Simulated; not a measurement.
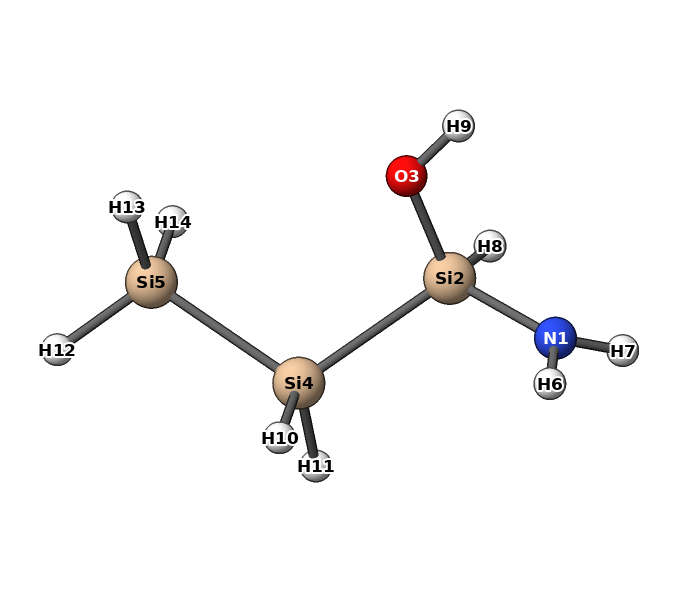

The questions are on Mulliken charges. Computed geometry: PBE0-D4/def2-TZVP optimisation. No frequency run is at hand to confirm it as a minimum. Method: RKS PBE-D4/def2-TZVPP.

Question: Which atom carries the highest charge (most positive or least negative)?

Answer: Si2 (0.42 e).

Question: And the lowest?

Answer: N1 (−0.38 e).

List the Mulliken charges.

```tsv
atom	value (e)
N1	−0.38
Si2	0.42
O3	−0.34
Si4	0.04
Si5	0.12
H6	0.15
H7	0.16
H8	−0.11
H9	0.18
H10	−0.05
H11	−0.05
H12	−0.05
H13	−0.04
H14	−0.05
```

Mulliken values depend strongly on the basis set and can even reverse the polarity of a bond.

Timing: the PBE-D4/def2-TZVPP single point behind this (14 atoms in its input) took 5.5 s of wall time on one NVIDIA H100 GPU, with 2 threads of AMD EPYC 7R13. The host and GPU were shared with other jobs. The program was a development build.
